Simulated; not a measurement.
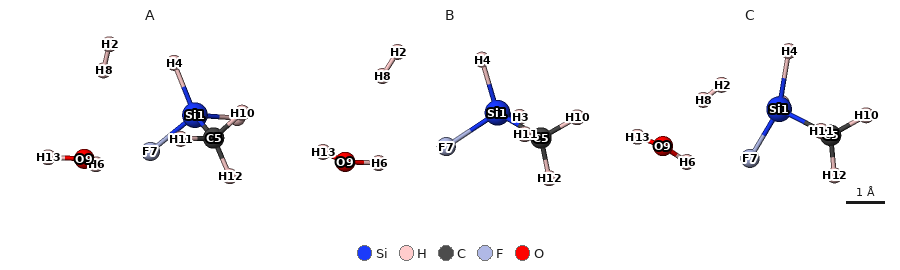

3 geometries from one relaxation of CH9FOSi (started from a transition state, displaced along its imaginary mode), in shuffled order. The picture is a ball-and-stick view, seen at a tilt.

Theory: RKS PBE0-D4/def2-TZVP. (force threshold 0.005 eV/Å; at most 200 steps)

Put them in the order of the run, from the start to the converged end.

Answer. C, B, A. They are steps 0, 8, 30, at +315.0 kJ/mol, +5.47 kJ/mol relative to the last. H2 moves most after the best rigid fit: 1.77 Å. By element the largest moves are H 1.77 Å, F 1.14 Å, Si 0.83 Å, O 0.67 Å, C 0.46 Å. Near-neighbour distances that change, for instance: Si1–H2 1.848 → 4.129 Å, Si1–H8 2.181 → 3.781 Å, H2–H8 0.626 → 0.749 Å, H6–O9 0.851 → 0.963 Å. Bond angles that change, for instance: H4–Si1–F7 158.2° → 106.6°, H4–Si1–C5 97.2° → 112.5°, H3–Si1–H4 94.9° → 109.9°. Over 29 accepted moves (30 points after the start) the energy falls by 315.0 kJ/mol. Largest force component: 7.1 eV/Å at the start, 0.0022 eV/Å at the end. The line search rejected the trial step at point 23 of the run, counted from 0. The run took 47 s on 8 threads of Arm Neoverse V1, with other jobs on the host.
